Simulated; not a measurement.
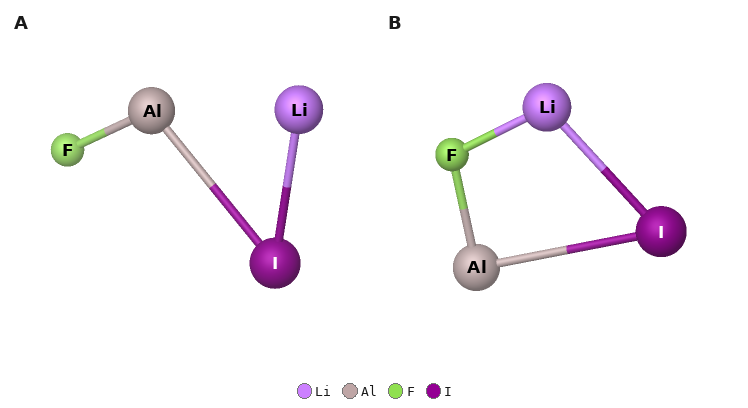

2 stationary structures of one formula. Geometries: PBE-D4/def2-SVP. Electronic energies: PBE-D4/def2-SVP, without zero-point energy. No frequency run is at hand to confirm each as a minimum.

Rank them by energy, lowest first.

Answer. B is lowest (Cs); A lies 0.842 eV above it (Cs).

Of two timed runs behind this (inputs of 4 atoms), the shorter took 23 s of wall time and the longer 25 s, on 2 threads of Arm Neoverse V1. The hosts were shared with other jobs. The program was a development build.
